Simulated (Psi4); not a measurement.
**C3H8S (1-propanethiol) at wB97X-D/6-311+G(d,p) (density fitting, sweep point 6)**

Wanted: a single-point energy of C3H8S (1-propanethiol). The job is set up through a Python script.

The results are computed with Psi4 1.11.

## Step 1: The molecule

C3H8S has 12 atoms, charge 0, and is taken as a singlet. SMILES: `CCCS`. The coordinates come from a PBE0-D4/def2-TZVP relaxation.

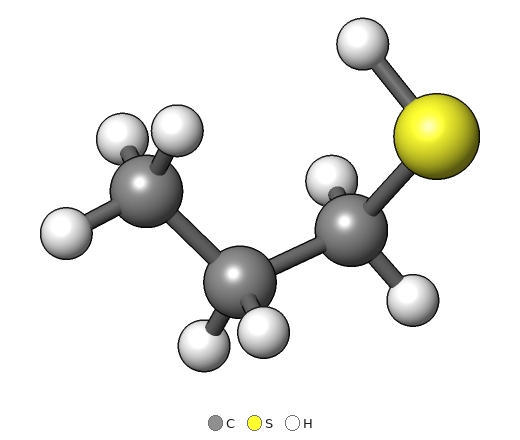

The structure, seen from a chosen angle (carbon grey, sulfur yellow, hydrogen white).

## Step 2: The energy at wB97X-D/6-311+G(d,p) (density fitting, sweep point 6)

job.py reads:

```python
import psi4

psi4.set_memory(1600000000)
psi4.set_num_threads(1)
psi4.core.set_output_file('psi4.out', False)

geom = psi4.geometry("""
C     -1.283300    -0.379200    -0.272800
C      0.045200    -0.724800     0.373600
C      1.180600     0.206600    -0.015700
S      1.010700     1.918500     0.559900
H     -1.199600    -0.359800    -1.363700
H     -1.640700     0.599300     0.056300
H     -2.049500    -1.112000    -0.012100
H      0.337600    -1.742000     0.086700
H     -0.058900    -0.723300     1.462800
H      2.117600    -0.129200     0.434600
H      1.332400     0.212800    -1.097800
H      0.025600     2.287900    -0.272500
symmetry c1
""")

options = {'basis': '6-311+G**', 'reference': 'rks', 'scf_type': 'df', 'diis_max_vecs': 4}
psi4.set_options(options)

result, w = psi4.energy('wb97x-d', molecule=geom, return_wfn=True)
print(f'total energy {result:.8f} hartree = {result * 27.211386:.5f} eV')
```

On the command line:

```sh
$ python job.py
```

psi4.out:

```text
=> Loading Basis Set <=

    Name: 6-311+G**
    Role: ORBITAL
    Keyword: BASIS

   => WB97X-D: Empirical Dispersion <=

    Chai and Head-Gordon Dispersion Correction

        s6 =       1.000000

         ---------------------------------------------------------
                                   SCF
                              RKS Reference
                        1 Threads,   1525 MiB Core
         ---------------------------------------------------------

  ==> Geometry <==

    Molecular point group: c1
    Full point group: C1

    Geometry (in Angstrom), charge = 0, multiplicity = 1:

       Center              X                  Y                   Z               Mass
    ------------   -----------------  -----------------  -----------------  -----------------
         C           -1.684166952375    -1.031478181588    -0.512311004418    12.000000000000
         C           -0.355666952375    -1.377078181588     0.134088995582    12.000000000000
         C            0.779733047625    -0.445678181588    -0.255211004418    12.000000000000
         S            0.609833047625     1.266221818412     0.320388995582    31.972071174400
         H           -1.600466952375    -1.012078181588    -1.603211004418     1.007825032230
         H           -2.041566952375    -0.052978181588    -0.183211004418     1.007825032230
         H           -2.450366952375    -1.764278181588    -0.251611004418     1.007825032230
         H           -0.063266952375    -2.394278181588    -0.152811004418     1.007825032230
         H           -0.459766952375    -1.375578181588     1.223288995582     1.007825032230
         H            1.716733047625    -0.781478181588     0.195088995582     1.007825032230
         H            0.931533047625    -0.439478181588    -1.337311004418     1.007825032230
         H           -0.375266952375     1.635621818412    -0.512011004418     1.007825032230

  Running in c1 symmetry.

  Rotational constants: A =      0.39125  B =      0.10802  C =      0.09315 [cm^-1]
  Rotational constants: A =  11729.32184  B =   3238.21006  C =   2792.57855 [MHz]
  Nuclear repulsion =  167.166507708797212

  Charge       = 0
  Multiplicity = 1
  Electrons    = 42
  Nalpha       = 21
  Nbeta        = 21

  ==> Algorithm <==

  SCF Algorithm Type is DF.
  DIIS enabled.
  MOM disabled.
  Fractional occupation disabled.
  Guess Type is SAD.
  Energy threshold   = 1.00e-06
  Density threshold  = 1.00e-06
  Integral threshold = 1.00e-12

  ==> Primary Basis <==

  Basis Set: 6-311+G**
    Blend: 6-311+G**
    Number of shells: 76
    Number of basis functions: 144
    Number of Cartesian functions: 148
    Spherical Harmonics?: true
    Max angular momentum: 2

  ==> DFT Potential <==

   => LibXC <=

    Version 7.1.2

   => Composite Functional: WB97X-D <=

    wB97X-D Hyb-GGA Exchange-Correlation Functional

    Deriv               =              1
    GGA                 =           TRUE
    Meta                =          FALSE

    Exchange Hybrid     =           TRUE
    MP2 Hybrid          =          FALSE

   => Exchange-Correlation Functionals <=

    1.0000   wB97X-D range-separated functional

   => Exact (HF) Exchange <=

    0.7780            HF,LR [omega = 0.2000]
    0.2220               HF

   => LibXC Density Thresholds  <==

    XC_HYB_GGA_XC_WB97X_D:  1.00E-14

   => Molecular Quadrature <=

    Radial Scheme          =       TREUTLER
    Pruning Scheme         =           NONE
    Nuclear Scheme         =       TREUTLER

    Blocking Scheme        =         OCTREE
    BS radius alpha        =              1
    Pruning alpha          =              1
    Radial Points          =             75
    Spherical Points       =            302
    Total Points           =         257371
    Total Blocks           =           1961
    Max Points             =            255
    Max Functions          =            141
    Weights Tolerance      =       1.00E-15

   => Loading Basis Set <=

    Name: (6-311+G** AUX)
    Role: JKFIT
    Keyword: DF_BASIS_SCF

  ==> Integral Setup <==

  DFHelper Memory: AOs need 0.325 GiB; user supplied 0.325 GiB.
  SCF_SUBTYPE=INCORE selected. In-core MEM_DF algorithm will be used.
  Using in-core AOs.

  ==> MemDFJK: Density-Fitted J/K Matrices <==

    J tasked:                   Yes
    K tasked:                   Yes
    wK tasked:                  Yes
    Omega:                2.000E-01
    Memory [MiB]:               332
    Algorithm:                 Core
    Schwarz Cutoff:           1E-12
    Mask sparsity (%):       2.0737
    Fitting Condition:        1E-10

   => Auxiliary Basis Set <=

  Basis Set: (6-311+G** AUX)
    Blend: HEAVY-AUG-CC-PVTZ-JKFIT
    Number of shells: 212
    Number of basis functions: 698
    Number of Cartesian functions: 853
    Spherical Harmonics?: true
    Max angular momentum: 4

  Cached 50.0% of DFT collocation blocks in 0.439 [GiB].

  Minimum eigenvalue in the overlap matrix is 7.9958941748E-05.
  Reciprocal condition number of the overlap matrix is 7.5379830839E-06.
    Using symmetric orthogonalization.

  ==> Pre-Iterations <==

  SCF Guess: Superposition of Atomic Densities via on-the-fly atomic UHF (no occupation information).

   -------------------------
    Irrep   Nso     Nmo
   -------------------------
     A        144     144
   -------------------------
    Total     144     144
   -------------------------

  ==> Iterations <==

                           Total Energy        Delta E     RMS |[F,P]|

   @DF-RKS iter SAD:  -516.86424459193438   -5.16864e+02   0.00000e+00
   @DF-RKS iter   1:  -517.04225782225501   -1.78013e-01   5.43573e-03 ADIIS/DIIS
   @DF-RKS iter   2:  -517.14009519988679   -9.78374e-02   4.33981e-03 ADIIS/DIIS
   @DF-RKS iter   3:  -517.33053666714136   -1.90441e-01   4.71817e-04 ADIIS/DIIS
   @DF-RKS iter   4:  -517.33257492869222   -2.03826e-03   1.44267e-04 ADIIS/DIIS
   @DF-RKS iter   5:  -517.33280340325052   -2.28475e-04   4.22097e-05 DIIS
   @DF-RKS iter   6:  -517.33282142020289   -1.80170e-05   1.58216e-05 DIIS
   @DF-RKS iter   7:  -517.33282438569415   -2.96549e-06   5.04133e-06 DIIS
   @DF-RKS iter   8:  -517.33282459217571   -2.06482e-07   2.42921e-06 DIIS
   @DF-RKS iter   9:  -517.33282466572268   -7.35470e-08   7.31820e-07 DIIS
  Energy and wave function converged.

  ==> Post-Iterations <==

   Electrons on quadrature grid:
      Ntotal   =   42.0000580318 ; deviation = 5.803e-05

    Orbital Energies [Eh]
    ---------------------

    Doubly Occupied:

       1A    -89.007677     2A    -10.315702     3A    -10.287767
       4A    -10.275897     5A     -8.049318     6A     -5.998430
       7A     -5.994791     8A     -5.988275     9A     -0.918349
      10A     -0.840517    11A     -0.760691    12A     -0.677091
      13A     -0.566764    14A     -0.547720    15A     -0.504035
      16A     -0.495052    17A     -0.447637    18A     -0.433401
      19A     -0.426494    20A     -0.401324    21A     -0.318683

    Virtual:

      22A      0.058181    23A      0.073672    24A      0.082759
      25A      0.085312    26A      0.098679    27A      0.109147
      28A      0.118123    29A      0.121867    30A      0.124178
      31A      0.137121    32A      0.154388    33A      0.156916
      34A      0.159840    35A      0.169324    36A      0.173294
      37A      0.195452    38A      0.209792    39A      0.214855
      40A      0.236666    41A      0.247158    42A      0.272905
      43A      0.281116    44A      0.301413    45A      0.306799
      46A      0.321392    47A      0.331332    48A      0.368179
      49A      0.385282    50A      0.402389    51A      0.423387
      52A      0.452952    53A      0.471051    54A      0.502129
      55A      0.507481    56A      0.522926    57A      0.557609
      58A      0.568265    59A      0.589470    60A      0.671780
      61A      0.688191    62A      0.704651    63A      0.712340
      64A      0.723952    65A      0.736407    66A      0.756349
      67A      0.779620    68A      0.807304    69A      0.819391
      70A      0.844961    71A      0.894173    72A      0.913167
      73A      0.938457    74A      1.010618    75A      1.039539
      76A      1.061432    77A      1.103779    78A      1.144844
      79A      1.150416    80A      1.257408    81A      1.336111
      82A      1.424230    83A      1.478625    84A      1.546078
      85A      1.559258    86A      1.592011    87A      1.620819
      88A      1.634975    89A      1.649484    90A      1.663197
      91A      1.663301    92A      1.702897    93A      1.718651
      94A      1.754637    95A      1.783619    96A      1.804924
      97A      1.809841    98A      1.834531    99A      1.869318
     100A      1.882261   101A      1.958835   102A      2.024302
     103A      2.099104   104A      2.108653   105A      2.164558
     106A      2.187094   107A      2.222564   108A      2.278638
     109A      2.317389   110A      2.352365   111A      2.418967
     112A      2.437155   113A      2.546374   114A      2.572466
     115A      2.594707   116A      2.612768   117A      2.624940
     118A      2.677636   119A      2.702054   120A      2.719148
     121A      2.736470   122A      2.774358   123A      2.794934
     124A      2.798673   125A      2.885045   126A      2.923422
     127A      2.973308   128A      3.122497   129A      3.326637
     130A      3.437492   131A      3.837444   132A      3.898573
     133A      3.914260   134A      3.935941   135A      4.181197
     136A      4.396467   137A      8.009103   138A     17.467118
     139A     17.509717   140A     17.572789   141A     23.962574
     142A     24.017815   143A     24.099965   144A    189.252059

    Final Occupation by Irrep:
              A
    DOCC [    21 ]
    NA   [    21 ]
    NB   [    21 ]

  @DF-RKS Final Energy:  -517.33282466572268

   => Energetics <=

    Nuclear Repulsion Energy =            167.1665077087972122
    One-Electron Energy =               -1040.8147421078765547
    Two-Electron Energy =                 388.0930112325463597
    DFT Exchange-Correlation Energy =     -31.7723669396664263
    Empirical Dispersion Energy =          -0.0052345595233171
    VV10 Nonlocal Energy =                  0.0000000000000000
    Total Energy =                       -517.3328246657226828

Computation Completed

Properties will be evaluated at   0.000000,   0.000000,   0.000000 [a0]

Properties computed using the SCF density matrix

 Multipole Moments:

 ------------------------------------------------------------------------------------
     Multipole            Electronic (a.u.)      Nuclear  (a.u.)        Total (a.u.)
 ------------------------------------------------------------------------------------

 L = 1.  Multiply by 2.5417464519 to convert [e a0] to [Debye]
 Dipole X            :          3.8190572           -4.0548080           -0.2357508
 Dipole Y            :          5.2042060           -5.7643896           -0.5601837
 Dipole Z            :          2.0700891           -2.4493915           -0.3793025
 Magnitude           :                                                    0.7164179

 ------------------------------------------------------------------------------------

	total time  =         10 seconds =       0.17 minutes
```

Standard output:

```text
total energy -517.33282467 hartree = -14077.34318 eV
```

Run time: 11 s. Hardware: 1 thread of AMD EPYC 9R45 (Zen 5), shared host; peak memory 1 GiB.

## Step 3: What came out

Level: wB97X-D/6-311+G** (density fitting, sweep point 6).

| quantity | value |
| --- | --- |
| total energy | -517.33282 Eh |
| dipole moment | 1.82 D |
| HOMO energy | -8.67 eV |
| LUMO energy | 1.58 eV |
| HOMO–LUMO gap | 10.26 eV |
| dispersion energy | -13.74 kJ/mol |
